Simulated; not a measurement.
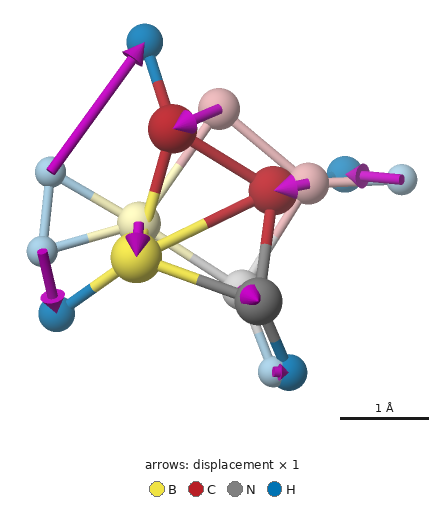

A relaxation of C₂H₄BN. The starting structure is drawn faded, the final one solid; purple arrows show the displacements, at their true length. The two geometries are superimposed by the best rigid fit.

The picture is a ball-and-stick view, seen at a tilt.

The run was meant to prepare an end point of a later path (hydrogen shift) calculation, from a guessed geometry; whether the relaxed structure still is that end point isn't judged here.

Computed with an electronic-structure code, RKS PBE/def2-SVP.

Input file:
```yaml
crystal:
  periodic: [false, false, false]
  atoms:
    - { symbol: B, position_ang: [-0.95513, 0.44118, -0.26152] }
    - { symbol: C, position_ang: [0.48863, 0.92757, 0.2904] }
    - { symbol: C, position_ang: [0.82433, -0.35668, 0.23076] }
    - { symbol: "N", position_ang: [-0.44444, -0.86371, -0.26137] }
    - { symbol: H, position_ang: [-2.00053, 0.85254, -0.56257] }
    - { symbol: H, position_ang: [-1.42988, 1.51044, -0.2753] }
    - { symbol: H, position_ang: [1.69286, -0.96057, 0.44051] }
    - { symbol: H, position_ang: [-0.67166, -1.8169, -0.47418] }
basis:
  gaussian: { orbitals: def2-SVP }
hamiltonian:
  xc: pbe
relax:
  f_tol: 0.02
  max_steps: 50
```

Command:
```bash
dft run input.yaml --threads 1 --pin off --max-ram 2048MiB --backend cpu --events-out ev --progress --plain --runs-dir out
```

### Which element moves most?

Hydrogen: up to 1.86 Å, against 0.70 Å for carbon.

### What did the optimiser do to the structure, and how much energy did it gain?

H6 moves most after the best rigid fit: 1.86 Å. Largest moves by element: H 1.86 Å, C 0.70 Å, N 0.58 Å, B 0.43 Å. Near-neighbour distances that change, for instance: H5–H6 0.917 → 3.264 Å, B1–H6 1.170 → 2.492 Å, C2–H6 2.083 → 1.093 Å, B1–C3 2.011 → 1.775 Å. New bonds form: C2–H6 (2.08 → 1.09 Å). Bonds break: B1–H6 (1.17 → 2.49 Å). Among the angles between lasting bonds that change: B1–N4–H8 143.4° → 118.4°, B1–N4–C3 89.6° → 74.3°, C3–N4–H8 127.0° → 115.2°. Among other motions, torsion angles change about B1–C2 by about 35°, C2–C3 by about 35°. After 23 accepted moves (24 points after the start) the energy has fallen by 6.981 eV. Largest force component: 4.3 eV/Å at the start, 0.016 eV/Å at the end. The line search rejected the trial step at point 20 of the run, counted from 0. Cost: 20 s on 1 thread of AMD EPYC 9R45 96-Core Processor (Zen 5), with other jobs on the host, peak memory 0.14 GiB.
